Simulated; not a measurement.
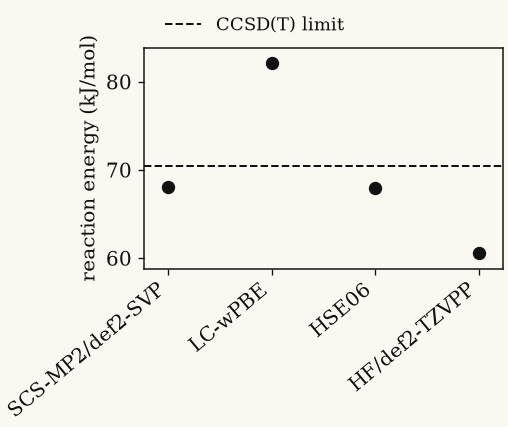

Electronic reaction energy of NbCl₂F₃ ([F][Nb]([F])([F])([Cl])[Cl]) + CH₄BClO (OBCCl) → NbCl₃F₂ ([F][Nb]([F])([Cl])([Cl])[Cl]) + CH₄BFO (OBCF) (SMILES in brackets) at several levels (functionals in def2-TZVPP unless a basis is named), isolated molecules at PBE0-D4 triple-zeta geometries, minima by their frequencies, no zero-point or thermal terms. The line is frozen-core CCSD(T) at the basis limit (MP2 extrapolated from triple and quadruple zeta, plus CCSD(T) less MP2 in a smaller set). The distance of SCS-MP2/def2-SVP to the limit includes basis error. Core potentials past Kr.

Which level comes closest to the line (CCSD(T) limit), and which misses most?

Answer. Closest SCS-MP2/def2-SVP (68.1 kJ/mol), against 70.5 kJ/mol; farthest LC-wPBE (82.1 kJ/mol).

Give the values.

Answer.
```csv
level,kJ/mol,less CCSD(T) limit
SCS-MP2/def2-SVP,68.1,−2.5
LC-wPBE,82.1,11.6
HSE06,67.9,−2.6
HF/def2-TZVPP,60.6,−10.0
CCSD(T) limit,70.5,0.0
```

Note: outer-core shells are correlated without core-valence functions, which makes the correlated values less sure; one conformer of each flexible molecule.
